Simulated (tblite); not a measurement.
## Geometry relaxation, with input and output: C4H11F2NSi2 (part 1 of 2)

- system: C4H11F2NSi2
- method: GFN2-xTB geometry optimisation, gas phase (tblite 0.8.0)

It belongs to a series of runs on one base structure; here: H on C replaced by CH2F.

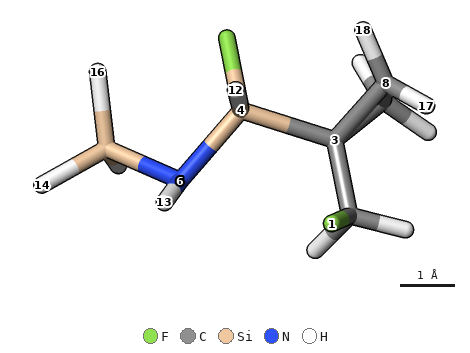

Fig. 1: The structure as given in the input (stick view, seen at a tilt; atoms are numbered from 1 in the order of the input).

The input:
```
{"job": {"kind": "relax", "xc": "GFN2-xTB", "basis": "xTB"}, "charge": 0, "multiplicity": 1}
F     -0.961300    -1.521400    -1.937600
C     -1.356300    -1.458600    -0.610800
C     -1.120600    -0.049900    -0.160700
Si     0.636200     0.562100    -0.314600
F      0.832900     1.869600     0.714800
N      1.802100    -0.753900    -0.034300
Si     3.135300    -0.173700     1.023300
C     -2.087600     1.033900    -0.670800
C     -2.090000     0.606900     0.766300
H     -2.403700    -1.756300    -0.496400
H     -0.715400    -2.131600     0.019800
H      0.784100     1.032800    -1.688100
H      2.144500    -1.103600    -0.930600
H      4.391700    -0.801000     0.533400
H      2.868900    -0.581700     2.406000
H      3.275900     1.285000     0.943900
H     -2.818400     0.630800    -1.401200
H     -1.678700     2.051200    -0.831800
H     -2.937600    -0.022000     1.123000
H     -1.707400     1.292200     1.543400
```

The first line tells a small driver script what to run in tblite; the rest is the geometry in Å.

Run on 1 CPU thread, shared host.

Launch command:
```bash
OMP_NUM_THREADS=1 python <driver script> task.json out
```

Log:
```
step      E/eV     max force
  0    -818.72921    1.713
  1    -818.90925    1.200
  2    -819.06279    0.761
  3    -819.09981    0.550
  4    -819.14501    0.423
  5    -819.17036    0.490
  6    -819.21236    0.480
  7    -819.23853    0.401
  8    -819.26109    0.317
  9    -819.27978    0.329
 10    -819.29751    0.342
 11    -819.31468    0.321
 12    -819.32999    0.321
 13    -819.34184    0.289
 14    -819.34990    0.389
 15    -819.35947    0.213
 16    -819.37015    0.196
 17    -819.37975    0.175
 18    -819.38513    0.142
 19    -819.38995    0.140
 20    -819.39404    0.179
 21    -819.39894    0.160
 22    -819.40335    0.142
 23    -819.40655    0.120
 24    -819.40890    0.099
 25    -819.41110    0.119
 26    -819.41356    0.125
 27    -819.41617    0.138
 28    -819.41849    0.140
 29    -819.42062    0.115
 30    -819.42263    0.102
 31    -819.42457    0.111
 32    -819.42666    0.135
 33    -819.42883    0.141
 34    -819.43066    0.086
 35    -819.43198    0.095
 36    -819.43298    0.084
 37    -819.43400    0.092
 38    -819.43523    0.110
 39    -819.43657    0.093
 40    -819.43785    0.096
 41    -819.43905    0.083
 42    -819.44021    0.097
 43    -819.44130    0.083
 44    -819.44225    0.071
 45    -819.44301    0.062
 46    -819.44373    0.066
 47    -819.44452    0.064
 48    -819.44536    0.059
 49    -819.44607    0.055
 50    -819.44654    0.090
 51    -819.44686    0.043
 52    -819.44713    0.035
 53    -819.44740    0.047
 54    -819.44762    0.041
 55    -819.44785    0.027
 56    -819.44803    0.034
 57    -819.44820    0.035
 58    -819.44834    0.027
 59    -819.44845    0.023
 60    -819.44855    0.023
 61    -819.44867    0.025
 62    -819.44884    0.030
 63    -819.44902    0.042
 64    -819.44920    0.040
 65    -819.44936    0.027
 66    -819.44949    0.025
 67    -819.44960    0.021
 68    -819.44968    0.026
 69    -819.44975    0.025
 70    -819.44983    0.025
 71    -819.44992    0.028
 72    -819.45002    0.023
 73    -819.45010    0.022
 74    -819.45018    0.023
 75    -819.45029    0.025
 76    -819.45041    0.027
 77    -819.45052    0.024
 78    -819.45062    0.027
 79    -819.45072    0.032
 80    -819.45083    0.028
 81    -819.45094    0.027
 82    -819.45102    0.027
 83    -819.45110    0.026
 84    -819.45120    0.032
 85    -819.45133    0.031
 86    -819.45146    0.030
 87    -819.45157    0.035
 88    -819.45167    0.031
 89    -819.45178    0.024
 90    -819.45192    0.029
 91    -819.45206    0.036
 92    -819.45218    0.024
 93    -819.45228    0.022
 94    -819.45240    0.020
 95    -819.45256    0.028
 96    -819.45271    0.032
 97    -819.45285    0.024
 98    -819.45297    0.020
 99    -819.45306    0.014
100    -819.45312    0.018
101    -819.45320    0.022
102    -819.45332    0.027
103    -819.45347    0.030
104    -819.45359    0.024
105    -819.45366    0.016
106    -819.45372    0.018
107    -819.45380    0.020
108    -819.45393    0.027
109    -819.45409    0.022
110    -819.45423    0.026
111    -819.45434    0.026
112    -819.45442    0.022
113    -819.45453    0.027
114    -819.45468    0.027
115    -819.45485    0.026
116    -819.45505    0.038
117    -819.45537    0.044
118    -819.45585    0.043
119    -819.45636    0.045
120    -819.45666    0.043
121    -819.45649    0.085
122    -819.45716    0.049
123    -819.45747    0.041
124    -819.45837    0.050
125    -819.45893    0.059
126    -819.45951    0.046
127    -819.46001    0.040
128    -819.46061    0.046
129    -819.46057    0.129
130    -819.46152    0.077
131    -819.46196    0.046
132    -819.46283    0.070
133    -819.46349    0.055
134    -819.46397    0.056
135    -819.46451    0.060
136    -819.46521    0.070
137    -819.46580    0.063
138    -819.46633    0.057
139    -819.46674    0.041
140    -819.46730    0.052
141    -819.46756    0.042
142    -819.46776    0.043
143    -819.46796    0.037
144    -819.46810    0.021
145    -819.46820    0.020
146    -819.46828    0.019
147    -819.46834    0.019
148    -819.46839    0.018
149    -819.46845    0.014
150    -819.46850    0.014
151    -819.46854    0.013
152    -819.46858    0.013
153    -819.46863    0.014
154    -819.46868    0.015
155    -819.46873    0.015
156    -819.46877    0.015
157    -819.46882    0.016
158    -819.46886    0.022
159    -819.46894    0.026
160    -819.46903    0.017
161    -819.46911    0.018
162    -819.46919    0.018
163    -819.46928    0.028
164    -819.46937    0.031
165    -819.46945    0.027
166    -819.46955    0.023
167    -819.46968    0.021
168    -819.46979    0.026
169    -819.46994    0.032
170    -819.47012    0.027
171    -819.47026    0.027
172    -819.47036    0.046
173    -819.47048    0.029
174    -819.47061    0.024
175    -819.47076    0.030
176    -819.47090    0.031
177    -819.47107    0.023
178    -819.47116    0.027
179    -819.47133    0.028
180    -819.47146    0.028
181    -819.47170    0.029
182    -819.47180    0.027
183    -819.47192    0.020
184    -819.47202    0.027
185    -819.47209    0.029
186    -819.47218    0.031
187    -819.47228    0.026
188    -819.47238    0.022
189    -819.47247    0.024
190    -819.47256    0.020
191    -819.47266    0.019
192    -819.47275    0.021
193    -819.47285    0.018
194    -819.47294    0.018
195    -819.47304    0.021
196    -819.47313    0.024
197    -819.47323    0.026
198    -819.47333    0.026
199    -819.47342    0.025
200    -819.47349    0.018
201    -819.47355    0.013
202    -819.47359    0.012
203    -819.47361    0.012
204    -819.47362    0.009
```

Trajectory as extended XYZ (Å, eV, eV/Å), 11 of the 205 frames kept, from step=0 to step=204:
```
20
Properties=species:S:1:pos:R:3:forces:R:3 step=0 energy=-818.72921
F    -0.9613   -1.5214   -1.9376   -0.2320  -0.5430   0.3610
C    -1.3563   -1.4586   -0.6108    0.5470   0.1010   0.6130
C    -1.1206   -0.0499   -0.1607    0.0260   1.1240   0.1640
Si    0.6362    0.5621   -0.3146    0.7280  -0.3140   0.3420
F     0.8329    1.8696    0.7148   -0.2680  -1.1450  -0.9020
N     1.8021   -0.7539   -0.0343    0.3460   1.6610   0.2370
Si    3.1353   -0.1737    1.0233    0.1090  -0.5250  -0.4340
C    -2.0876    1.0339   -0.6708    0.1790  -0.3450   0.0800
C    -2.0900    0.6069    0.7663   -0.8880  -0.3730   0.5620
H    -2.4037   -1.7563   -0.4964    0.0430  -0.0560  -0.4080
H    -0.7154   -2.1316    0.0198   -0.3500   0.2320  -0.8200
H     0.7841    1.0328   -1.6881    0.1590   0.3100   0.1370
H     2.1445   -1.1036   -0.9306   -0.2250  -0.0140   0.5380
H     4.3917   -0.8010    0.5334   -0.3960   0.1060   0.0720
H     2.8689   -0.5817    2.4060   -0.1470  -0.0210  -0.1680
H     3.2759    1.2850    0.9439    0.1110  -0.1640   0.0300
H    -2.8184    0.6308   -1.4012    0.3070   0.7750   0.7870
H    -1.6787    2.0512   -0.8318   -0.4340  -0.9510  -0.2850
H    -2.9376   -0.0220    1.1230    0.6900   0.5610  -0.2270
H    -1.7074    1.2922    1.5434   -0.3060  -0.4180  -0.6800
20
Properties=species:S:1:pos:R:3:forces:R:3 step=20 energy=-819.39404
F    -0.9749   -1.6959   -1.9357    0.0300  -0.0450   0.0200
C    -1.3705   -1.4505   -0.6347    0.0460   0.0180  -0.0200
C    -1.1221   -0.0098   -0.2736   -0.0050   0.0330   0.0110
Si    0.6450    0.6382   -0.4482    0.0630   0.0190   0.0630
F     0.7576    1.8225    0.6440   -0.0170   0.0340   0.0120
N     1.9486   -0.4158   -0.0755   -0.0200   0.0180   0.1230
Si    3.2597   -0.1482    1.0483    0.0400  -0.0840   0.0350
C    -2.1816    0.9967   -0.6631    0.0130  -0.0710  -0.1150
C    -2.0554    0.5774    0.7549    0.0790  -0.0960   0.0690
H    -2.4323   -1.7213   -0.5786    0.0510   0.0300  -0.0160
H    -0.7802   -2.1278   -0.0015   -0.0580   0.0490  -0.0680
H     0.8344    1.3053   -1.7254    0.0010   0.0430  -0.0980
H     1.9823   -1.2844   -0.5823   -0.0430   0.0430  -0.0080
H     4.3888   -0.9349    0.5427   -0.0420  -0.0080  -0.0430
H     2.8576   -0.6496    2.3676   -0.0150   0.0160   0.0150
H     3.5959    1.2711    1.1127   -0.0700  -0.0450  -0.0610
H    -3.0305    0.6579   -1.2308   -0.1340  -0.0980  -0.0660
H    -1.8559    1.9846   -0.9444    0.0380   0.0670   0.0260
H    -2.8205   -0.0776    1.1499    0.0420   0.0380   0.0750
H    -1.6512    1.2727    1.4707    0.0010   0.0400   0.0440
20
Properties=species:S:1:pos:R:3:forces:R:3 step=41 energy=-819.43905
F    -0.8080   -1.6923   -1.9330    0.0500   0.0000   0.0240
C    -1.2967   -1.4203   -0.6705   -0.0190  -0.0110   0.0190
C    -1.0985    0.0301   -0.3190    0.0180   0.0030  -0.0090
Si    0.6508    0.7255   -0.4719    0.0100   0.0400  -0.0150
F     0.7292    1.9349    0.5944    0.0170   0.0100   0.0290
N     1.8431   -0.4093    0.0135    0.0030   0.0400   0.0130
Si    3.2234   -0.2043    1.0603    0.0010   0.0000   0.0160
C    -2.2379    0.9566   -0.6555   -0.0050   0.0130  -0.0090
C    -1.9938    0.5706    0.7651   -0.0400   0.0490  -0.0350
H    -2.3556   -1.6973   -0.6845   -0.0480   0.0020  -0.0200
H    -0.7620   -2.0830    0.0178    0.0830  -0.0070   0.0030
H     0.9216    1.3882   -1.7426   -0.0430  -0.0470   0.0010
H     1.8078   -1.2830   -0.4832   -0.0060  -0.0460   0.0050
H     4.2698   -1.0539    0.4842    0.0070   0.0190   0.0080
H     2.8833   -0.6689    2.4128   -0.0150   0.0200  -0.0460
H     3.5863    1.2106    1.0677   -0.0080  -0.0710  -0.0160
H    -3.0959    0.5421   -1.1660   -0.0070  -0.0100   0.0270
H    -1.9999    1.9606   -0.9722    0.0010   0.0190   0.0570
H    -2.6860   -0.1072    1.2445   -0.0010  -0.0230  -0.0360
H    -1.5860    1.3112    1.4353    0.0020   0.0010  -0.0150
20
Properties=species:S:1:pos:R:3:forces:R:3 step=61 energy=-819.44867
F    -0.6847   -1.6672   -1.8981    0.0030   0.0040   0.0080
C    -1.2485   -1.4012   -0.6649    0.0080  -0.0140  -0.0010
C    -1.0997    0.0568   -0.3165   -0.0110  -0.0150  -0.0010
Si    0.6480    0.7513   -0.4798   -0.0110  -0.0090   0.0200
F     0.7574    1.9651    0.5783   -0.0030   0.0150  -0.0030
N     1.8153   -0.4066    0.0121    0.0100   0.0010  -0.0060
Si    3.2078   -0.2290    1.0448    0.0090  -0.0070  -0.0030
C    -2.2590    0.9601   -0.6474    0.0130  -0.0020  -0.0050
C    -2.0076    0.5709    0.7701    0.0070  -0.0150  -0.0060
H    -2.2969   -1.7132   -0.7305    0.0120   0.0130   0.0030
H    -0.7155   -2.0380    0.0510   -0.0200  -0.0020   0.0090
H     0.8982    1.3735   -1.7718    0.0040   0.0070  -0.0090
H     1.7293   -1.3039   -0.4354   -0.0050   0.0060  -0.0110
H     4.2456   -1.0964    0.4805   -0.0090  -0.0040  -0.0050
H     2.8524   -0.6750    2.3970    0.0020   0.0090   0.0070
H     3.5984    1.1746    1.0269    0.0050  -0.0030   0.0030
H    -3.1109    0.5334   -1.1581    0.0100   0.0010   0.0120
H    -2.0395    1.9736   -0.9466   -0.0110   0.0070   0.0090
H    -2.6804   -0.1334    1.2399    0.0020   0.0180  -0.0140
H    -1.6148    1.3152    1.4454   -0.0150  -0.0100  -0.0060
20
Properties=species:S:1:pos:R:3:forces:R:3 step=82 energy=-819.45102
F    -0.6020   -1.6827   -1.8466    0.0030  -0.0110  -0.0020
C    -1.2379   -1.4001   -0.6533    0.0040  -0.0030  -0.0080
C    -1.1005    0.0603   -0.3106   -0.0010  -0.0030   0.0060
Si    0.6423    0.7693   -0.4727   -0.0090   0.0020   0.0040
F     0.7435    1.9870    0.5814    0.0060  -0.0030   0.0010
N     1.8179   -0.3858    0.0039   -0.0050   0.0130  -0.0030
Si    3.2155   -0.2380    1.0329   -0.0030  -0.0050  -0.0020
C    -2.2624    0.9577   -0.6475    0.0040  -0.0020  -0.0030
C    -2.0215    0.5614    0.7697   -0.0010   0.0110   0.0050
H    -2.2833   -1.7029   -0.7793    0.0110  -0.0050   0.0010
H    -0.7562   -2.0325    0.1019   -0.0090  -0.0010  -0.0070
H     0.8857    1.3863   -1.7699   -0.0070   0.0100   0.0140
H     1.7245   -1.2743   -0.4588    0.0070  -0.0240  -0.0110
H     4.2120   -1.1526    0.4704    0.0080  -0.0040   0.0060
H     2.8490   -0.6496    2.3927    0.0030   0.0030   0.0120
H     3.6632    1.1489    1.0047   -0.0050   0.0020  -0.0120
H    -3.1089    0.5299   -1.1652    0.0020  -0.0030  -0.0050
H    -2.0465    1.9747   -0.9373   -0.0110   0.0040   0.0020
H    -2.6955   -0.1501    1.2259    0.0020   0.0050  -0.0030
H    -1.6442    1.3037    1.4547    0.0030   0.0130   0.0080
```

Timing: the GFN2-xTB geometry optimisation behind this (20 atoms in its input) took 3.2 s of wall time on one thread of Arm Neoverse N1, with a peak memory of 0.18 GiB. The machine was shared, so the time is rough.
